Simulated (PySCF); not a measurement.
## Electronic structure of C3H5BFSe (doublet) in real space

```xyz
11

B     1.7156    0.2115    0.1462
C     0.7879   -0.6567   -0.6145
C    -0.6729   -0.4119   -0.4889
C    -0.9643    0.5060    0.6950
F    -1.9164    1.4339    0.3853
Se    0.7139    1.4415    1.2462
H     2.8798    0.2190    0.1275
H     1.0701   -1.4407   -1.3023
H    -1.0416    0.0860   -1.3963
H    -1.2335   -1.3483   -0.3976
H    -1.3331   -0.0376    1.5736
```

Geometry: GFN2-xTB.

Level of theory: PySCF 2.14.0, density-fitted response routines, UKS B3LYP, def2-TZVP-core on Se, pcH-1 on B C F H, non-relativistic, mean-field spin-orbit, GIAO.

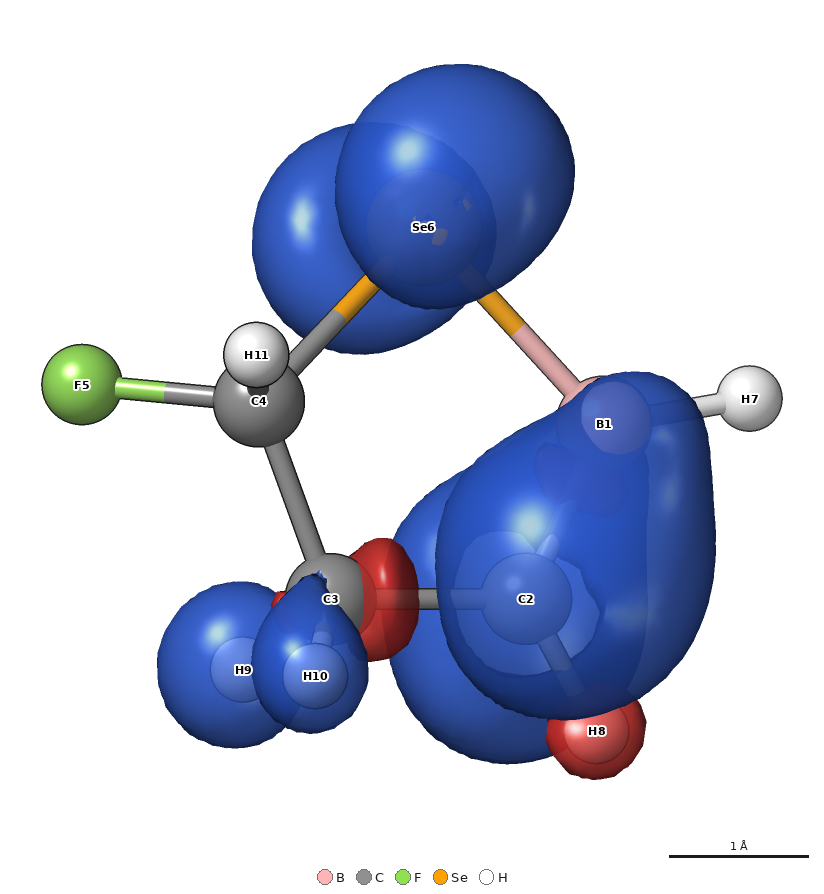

Figure 1. Isosurfaces of the spin density (α minus β) at +0.015 (blue) and −0.015 e/Å³ (red), seen at a tilt.

**Where is the unpaired spin?**

The unpaired spin (1 electron) lies mostly on C2 (about 0.5), Se6 (about 0.2) and B1 (about 0.1), in electrons by Hirshfeld's partition.

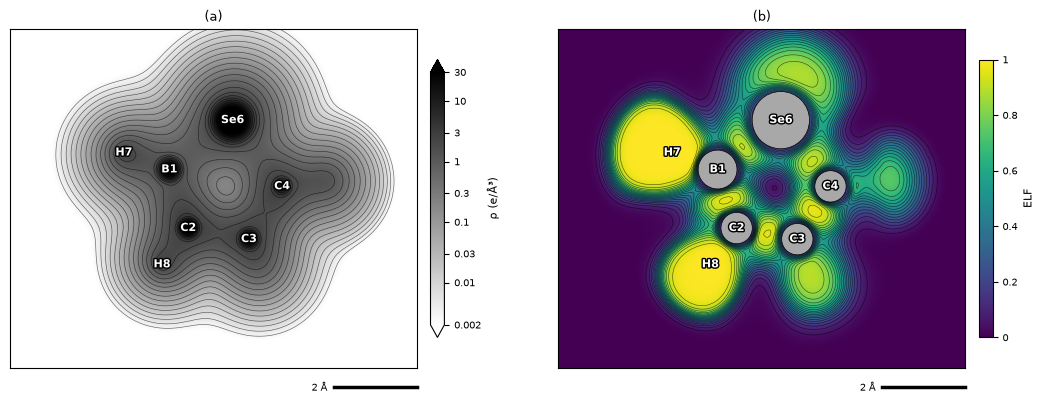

Figure 2. (a) electron density; (b) electron localisation function on the plane of atoms Se6, B1 and H7. Grey discs cover the atomic cores in the ELF map.

**Interpret the plot.**

Atoms in the plane: B, C, Se and H.
C–B (1.48 Å): the density is about 1.6 e/Å³ at the midpoint; the ELF peaks at about 0.95 between the atoms (a covalent bond).
C–C (1.49 Å): ρ is about 1.8 e/Å³ halfway; the ELF peaks at about 0.95 between the atoms: a covalent bond.
B–Se (1.93 Å): ρ at the midpoint is about 1 e/Å³, with its minimum of 0.92 e/Å³ about 0.7 Å from B; the ELF peaks at about 0.90 between the atoms; localised, covalent bonding.
C–Se (2.00 Å): ρ at the midpoint is about 0.97 e/Å³; the ELF peaks at about 0.90 between the atoms: a covalent bond.
C–H (1.08 Å): ρ is about 2 e/Å³ halfway; the ELF climbs to about 1 towards the hydrogen, as it does in any bond to H; a covalent bond by its length.
The ELF also peaks beside Se6, away from the bonds: non-bonding electrons, paired or unpaired.

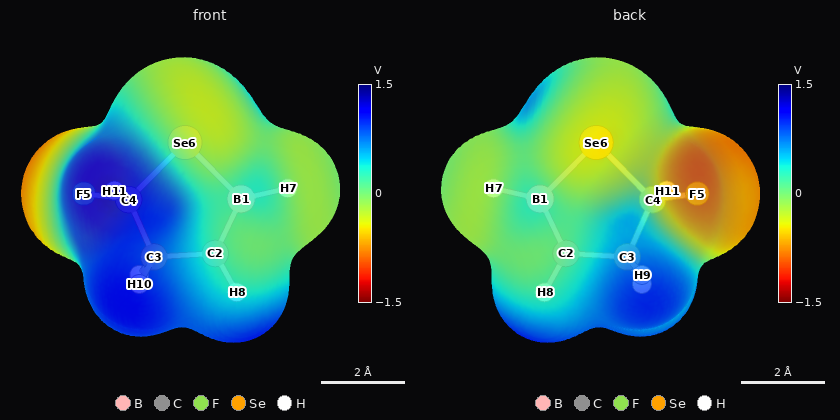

Figure 3. The electrostatic potential painted on the density surface at 0.002 e/bohr³, seen from the front and from behind; the colour scale runs from red (negative) to blue (positive).

**Where is the surface potential most negative and most positive?**

The most negative region (about −0.9 V) lies over F5, the most positive (about +1.2 V) over H11.

Cost: the PySCF run behind this (11 atoms in its input) took 1.9 min of wall time on one thread of Arm Neoverse V1, with a peak memory of 1.1 GiB. The host was shared, so the time is rough.
